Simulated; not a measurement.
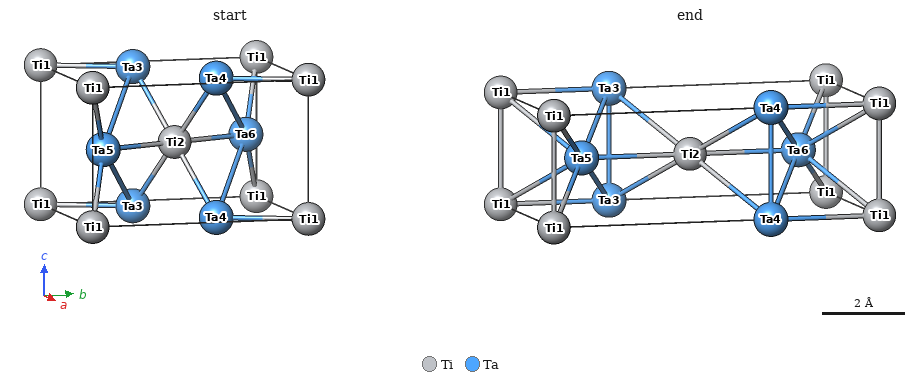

The structure of crystalline Ta$_{2}$Ti (built on the marcasite_58 type) (coarse preliminary run) before (left) and after (right) a relaxation, at one scale.

A ball-and-stick model of the cell of the calculation, seen slightly off an axis.

Case: marcasite type (Pnnm, No. 58).

Level of theory: DFT PBE, scalar-relativistic, plane waves, PAW. (plane-wave cutoff 420 eV; k-point mesh 4 × 4 × 6; occupations gaussian; smearing width 0.1 eV; no spin polarisation; cell and atoms relaxed; force threshold 0.04 eV/Å; at most 70 steps)

Q: Describe what moved and what it gained.

A: Over 20 accepted moves (24 points after the start) the energy falls by 16.835 eV per cell of the calculation. Largest force component: 3.3 eV/Å at the start, 0.0037 eV/Å at the end. The pressure goes from 76.47 to 0.04 GPa. The line search rejected the trial steps at points 20, 22 of the run, counted from 0. The SCF was repeated twice at an unchanged geometry on a basis and grid sized afresh for the cell, which shifted the energy by 0.743 eV per cell of the calculation at most. The largest moves relative to the cell, 1.01 Å, are those of Ta3, Ta4, Ta5 and Ta6. Ta5 goes roughly along [−3 1 0]. Ti stays in place. Cell: a 4.547 → 4.659 Å (+2.4 %), b 5.550 → 8.369 Å (+50.8 %), c 3.465 → 2.783 Å (−19.7 %). Volume +24.1 %. Some distances before and after: Ta3–Ta4 3.039 → 5.433 Å, Ta3–Ta6 3.302 → 4.987 Å, Ti1–Ta5 2.304 → 3.052 Å, Ta3–Ta3 3.465 → 2.783 Å. New near contacts form: Ti1–Ta5 (3.69 → 3.05 Å), Ti1–Ta6 (3.69 → 3.05 Å), Ti2–Ta3 (3.69 → 3.05 Å), Ti2–Ta4 (3.69 → 3.05 Å). Bond angles that change, for instance: Ta3–Ti2–Ta4 82.5° → 125.7°, Ta3–Ti2–Ta6 91.9° → 117.3°, Ta3–Ti2–Ta5 88.1° → 62.7°. The space group (tolerance 0.01 Å) goes from Pnnm (No. 58) to Immm (No. 71).

Time and hardware: the PBE cell relaxation behind this (6 atoms in its input) took 5.7 min on one thread of AMD EPYC 7R43 (Zen 3), with a peak memory of 0.5 GiB. The command was `dft run input.yaml --threads 1 --pin off --max-ram 2560MiB --backend cpu --events-out ev --progress --plain --runs-dir out`. The host was shared, and the program was a development build.
